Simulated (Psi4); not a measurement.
# MP3/def2-SVP (core potential) run of BiCl3 (bismuth trichloride)

What is the vertical ionisation energy of BiCl3 (bismuth trichloride) at MP3/def2-SVP (core potential)? 

The calculation is run with Psi4 1.11.

4 further runs of the same task are left out: 2 that didn't finish, 2 set aside as unsound or not needed.

## (1) The system as given

The species is BiCl3 (4 atoms), meant as a singlet with charge 0. SMILES: `[Cl][Bi]([Cl])[Cl]`. Geometry: relaxed at PBE0-D4/def2-TZVP.

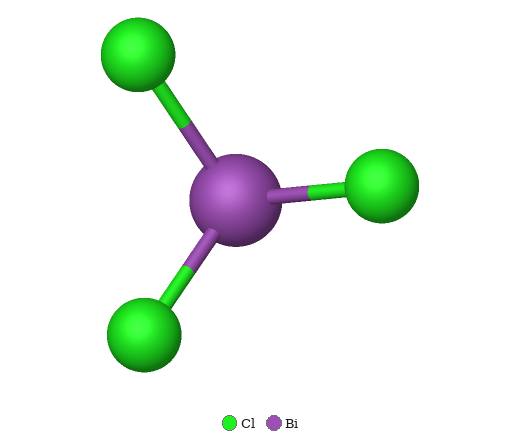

The structure, seen from a chosen angle (chlorine green, bismuth purple).

## (2) The energy at MP3/def2-SVP (core potential)

File calc.py:

```python
import psi4

psi4.set_memory('1600 MB')
psi4.set_num_threads(1)
psi4.set_output_file('run.log', False)

mol = psi4.geometry("""
Cl     1.98137784     0.90026553     3.39243634
Bi    -1.52047364    -0.16780768     0.63986127
Cl     0.37624447    -3.78323170    -1.43656980
Cl    -0.73226887     2.93682337    -2.63408925
units bohr
symmetry c1
no_reorient
no_com
""")

options = {'puream': True, 'e_convergence': 1e-09, 'd_convergence': 1e-08, 'scf_type': 'pk', 'num_frozen_docc': 19, 'mp_type': 'conv'}
psi4.set_options(options)

result = psi4.energy("mp3/def2-SVP")
print('E =', round(result, 9))
```

Started as:

```console
$ python calc.py
```

run.log (excerpt; [...] marks lines left out):

```text
[...]
    !!!  WARNING: ECP capability is in beta. Please check occupations closely.  !!!
[...]
  Running in c1 symmetry.
[...]
  Nuclear repulsion =  381.458221400995626
[...]
  Multiplicity = 1
[...]
  Nalpha       = 37
  Nbeta        = 37
[...]
    Number of basis functions: 80
[...]
   @RHF iter   1: -1591.66280018839325   -2.26818e+00   3.65511e-03 ADIIS/DIIS
[...]
   @RHF iter  11: -1591.72961829667611   -7.04858e-12   6.63564e-09 DIIS
[...]
    Orbital Energies [Eh]
    ---------------------
    Doubly Occupied:
       1A   -104.787990     2A   -104.787950     3A   -104.787942
       4A    -10.550509     5A    -10.550497     6A    -10.550492
       7A     -8.024902     8A     -8.024889     9A     -8.024883
      10A     -8.022243    11A     -8.022231    12A     -8.022227
      13A     -8.022207    14A     -8.022196    15A     -8.022191
      16A     -6.796878    17A     -4.375878    18A     -4.375877
      19A     -4.371975    20A     -1.437275    21A     -1.437273
      22A     -1.428251    23A     -1.428250    24A     -1.425534
      25A     -1.104725    26A     -1.062589    27A     -1.062577
      28A     -0.777849    29A     -0.524487    30A     -0.524478
      31A     -0.502734    32A     -0.470791    33A     -0.470785
      34A     -0.450273    35A     -0.450104    36A     -0.450097
[...]
  @RHF Final Energy: -1591.72961829667611
   => Energetics <=
    Nuclear Repulsion Energy =            381.4582214009956260
    One-Electron Energy =               -3039.2526089263560607
    Two-Electron Energy =                1066.0647692286843267
    Total Energy =                      -1591.7296182966761080
[...]
 Multipole Moments:
 ------------------------------------------------------------------------------------
     Multipole            Electronic (a.u.)      Nuclear  (a.u.)        Total (a.u.)
 ------------------------------------------------------------------------------------
 L = 1.  Multiply by 2.5417464519 to convert [e a0] to [Debye]
 Dipole X            :          5.6699389           -7.3398852           -1.6699463
 Dipole Y            :          2.7937193           -2.9440042           -0.1502849
 Dipole Z            :         -2.4859334            3.1870231            0.7010898
 Magnitude           :                                                    1.8173699
[...]
	SCS-MP2 Total Energy (a.u.)        : -1592.20985784793788
	SOS-MP2 Total Energy (a.u.)        : -1592.19984725424706
[...]
	SOS-PI-MP2 Total Energy (a.u.)     : -1592.23601871252185
[...]
	MP2 Total Energy (a.u.)            : -1592.22987903531975
[...]
	SCS-MP3 Total Energy (a.u.)        : -1592.21876240624897
[...]
	MP3 Total Energy (a.u.)            : -1592.26549726856410
[...]
```

The script printed:

```text
E = -1592.265497269
```

Run time: 4.8 s. Hardware: 1 thread of Intel Xeon 6975P-C (Granite Rapids), shared host; peak memory 0.39 GiB.

## (3) The doublet cation at the same level

File calc.in:

```
memory 1.6 GB

molecule {
  1 2
  Cl     1.048500     0.476400     1.795200
  Bi    -0.804600    -0.088800     0.338600
  Cl     0.199100    -2.002000    -0.760200
  Cl    -0.387500     1.554100    -1.393900
  units angstrom
  symmetry c1
  no_reorient
  no_com
}

set reference uhf
set puream true
set e_convergence 1e-09
set d_convergence 1e-08
set scf_type pk
set num_frozen_docc 19
set maxiter 200
set mp_type conv

e, wfn = energy('mp3/def2-SVP', return_wfn=True)
```

Started as:

```console
$ psi4 -i calc.in -o calc.out -n 1
```

calc.out (excerpt; [...] marks lines left out):

```text
[...]
    !!!  WARNING: ECP capability is in beta. Please check occupations closely.  !!!
[...]
  Running in c1 symmetry.
[...]
  Nuclear repulsion =  381.458221344285221
[...]
  Multiplicity = 2
[...]
  Nalpha       = 37
  Nbeta        = 36
[...]
    Number of basis functions: 80
[...]
   @UHF iter   1: -1591.20893565115830   -1.81684e+00   4.30743e-03 ADIIS/DIIS
[...]
   @UHF iter  23: -1591.34690724577513   -1.59162e-12   6.51902e-09 DIIS
[...]
   @S^2 Observed:                8.460591425E-01
[...]
  @UHF Final Energy: -1591.34690724577513
   => Energetics <=
    Nuclear Repulsion Energy =            381.4582213442852208
    One-Electron Energy =               -3022.3399199698551456
    Two-Electron Energy =                1049.5347913797945694
    Total Energy =                      -1591.3469072457751281
  UHF NO Occupations:
  HONO-2 :   35  A 1.9798253
  HONO-1 :   36  A 1.9797810
[...]
 Multipole Moments:
 ------------------------------------------------------------------------------------
     Multipole            Electronic (a.u.)      Nuclear  (a.u.)        Total (a.u.)
 ------------------------------------------------------------------------------------
 L = 1.  Multiply by 2.5417464519 to convert [e a0] to [Debye]
 Dipole X            :          5.5021974           -7.3398852           -1.8376878
 Dipole Y            :          2.7472148           -2.9440043           -0.1967896
 Dipole Z            :         -2.4133165            3.1870231            0.7737066
 Magnitude           :                                                    2.0036079
[...]
	SCS-MP2 Total Energy (a.u.)        : -1591.82168615133492
	SOS-MP2 Total Energy (a.u.)        : -1591.81145465488589
[...]
	SOS-PI-MP2 Total Energy (a.u.)     : -1591.84718907097135
[...]
	MP2 Total Energy (a.u.)            : -1591.84214914423319
[...]
	SCS-MP3 Total Energy (a.u.)        : -1591.83092471734744
[...]
	MP3 Total Energy (a.u.)            : -1591.87910340828307
[...]
```

It took 7.2 s on 1 thread of Intel Xeon 6975P-C (Granite Rapids), shared host; peak memory 0.4 GiB.

## (4) Outcome

Level: MP3/def2-SVP (core potential), 19 core orbitals frozen.

```
                                                                  quantity           value
                                               singlet BiCl3: total energy  -1592.26550 Eh
                        singlet BiCl3: HOMO energy (Hartree–Fock orbitals)       -11.14 eV
                        singlet BiCl3: LUMO energy (Hartree–Fock orbitals)         1.17 eV
                      singlet BiCl3: HOMO–LUMO gap (Hartree–Fock orbitals)        12.31 eV
               singlet BiCl3: correlation energy (19 core orbitals frozen)      -535.9 mEh
                                              doublet cation: total energy  -1591.87910 Eh
doublet cation: HOMO energy (Hartree–Fock orbitals) (highest over α and β)       -17.31 eV
 doublet cation: LUMO energy (Hartree–Fock orbitals) (lowest over α and β)        -9.64 eV
              doublet cation: correlation energy (19 core orbitals frozen)      -532.2 mEh
                         doublet cation: ⟨S²⟩ of the reference determinant           0.846
                        vertical ionisation energy (to the doublet cation)       10.514 eV
```

In words: The vertical ionisation energy comes to 10.51 eV (1014 kJ/mol).
